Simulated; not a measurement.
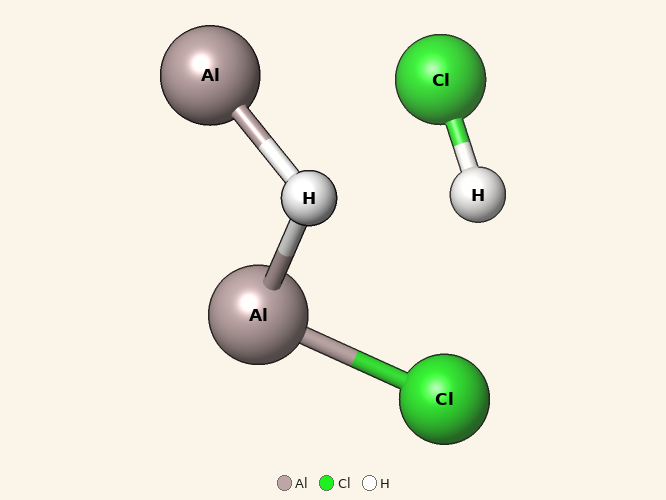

The computed structure is the end point of a PBE0-D4/def2-TZVP optimisation. No frequency run is at hand to confirm it as a minimum. Method: RKS PBE0-D4/def2-TZVPP.

Question: What is the HOMO energy (Kohn–Sham orbital)?

Answer: −6.33 eV.

Question: Estimate the LUMO energy (Kohn–Sham orbital).

Answer: −2.54 eV.

Run time: the PBE0-D4/def2-TZVPP run behind this (6 atoms in its input) took 6.5 s of wall time on 2 threads of Intel Xeon Platinum 8259CL. The host was shared, so the time is rough. The program was a development build.
